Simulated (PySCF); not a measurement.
C4H8ClFSi2

The calculation's input:

```
{"job": {"kind": "uv", "xc": "B3LYP", "basis": "def2-SVPD", "nstates": 8, "ntriplets": 3}, "charge": 0, "multiplicity": 1}
C     -2.098628     1.983135     0.843151
C     -1.917008     0.821938     0.588813
Si    -1.668418    -0.972527     0.221005
C      0.128122    -1.397107     0.780648
F      0.255554    -2.795665     0.727245
Si     1.593821    -0.668861    -0.212696
C      1.453554     1.234568    -0.168734
Cl     1.460397     1.774361     1.530817
H     -2.242864     3.001275     1.067716
H     -2.608310    -1.778527     1.004517
H     -1.792226    -1.210615    -1.220991
H      0.242119    -1.149819     1.842223
H      1.499808    -1.091746    -1.614024
H      2.863433    -1.072283     0.392592
H      0.529867     1.606655    -0.604699
H      2.293179     1.724162    -0.654029
```

Command:

```sh
OMP_NUM_THREADS=1 python probes_run.py task.json out
```

Geometry: GFN2-xTB.

Method: PySCF 2.14.0, B3LYP/def2-SVPD, SCF density, gas phase.

What can the converged electron density and electron localisation function tell about the bonding?

C–F (1.41 Å): ρ at the midpoint is about 1.9 e/Å³, with its minimum of 1.5 e/Å³ about 0.5 Å from C; the ELF peaks at about 0.85 between the atoms, as expected for a shared but strongly polarised pair.
C–Si (1.91 Å): the density is about 0.93 e/Å³ at the midpoint; the ELF peaks at about 1 between the atoms: a covalent bond.

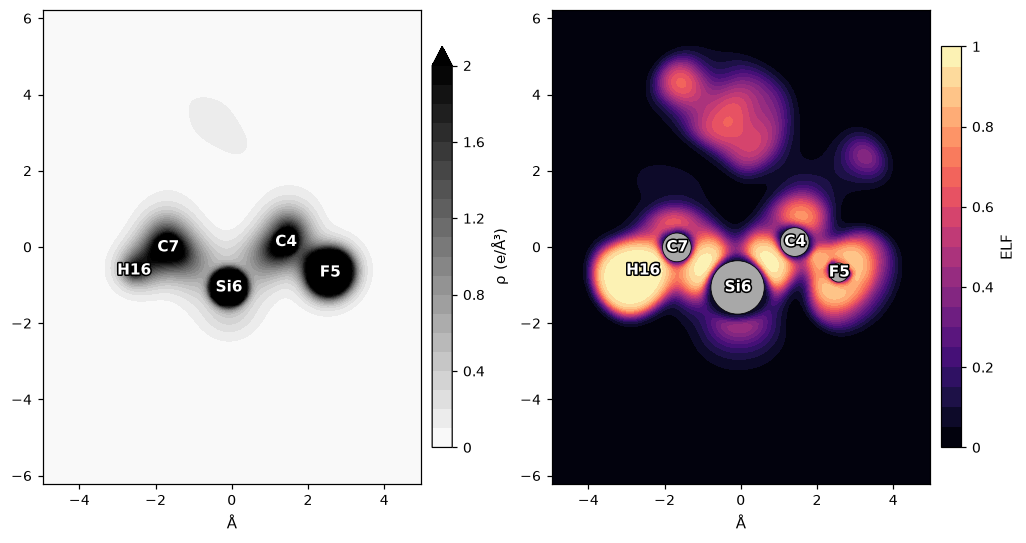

Computed electron density and electron localisation function on the plane of atoms C4, Si6 and C7, in this order. Grey discs cover the atomic cores in the ELF map. 

Run time: the TDDFT B3LYP/def2-SVPD run behind this (16 atoms in its input) took 1.7 min on one thread of Arm Neoverse N1, with a peak memory of 0.98 GiB. The host was shared with other jobs.
